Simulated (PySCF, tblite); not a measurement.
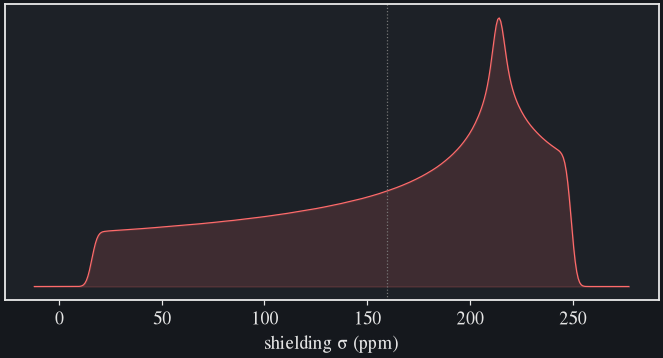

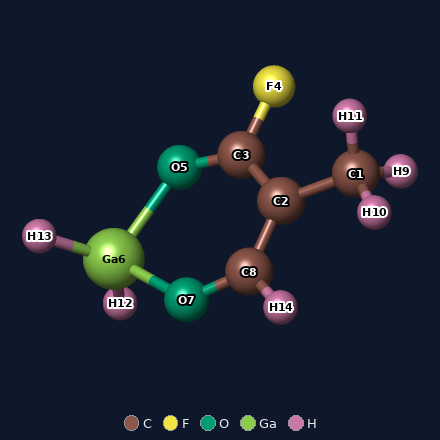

Static powder pattern (¹⁹F) from GIAO shielding tensors of C₄H₆FGaO₂, SMILES CC1=C(F)[O][GaH2-][O+]=C1, singlet, PBE0/pcSseg-1 in PySCF, at a GFN2-xTB geometry (a minimum by its frequencies); absolute shielding, one fixed geometry of the isolated molecule without any motion, no dipolar terms. The dotted line is the isotropic value; skew is 3(σiso − σ22)/span.

Question: The pattern belongs to F4. Give the principal values, span and skew.

Answer: F4: σ11, σ22, σ33 = 16, 214, 249 ppm, isotropic 160, span 233 ppm, skew −0.70.

Caveats: the tight-binding geometry is rougher than a DFT one and adds to the error; relativity, spin-orbit coupling included, is left out, which matters for Ga nuclei and their neighbours.

Time and hardware (inputs of 14 atoms): wall time 39 s, on one thread of Arm Neoverse V1. The hosts were shared with other jobs.
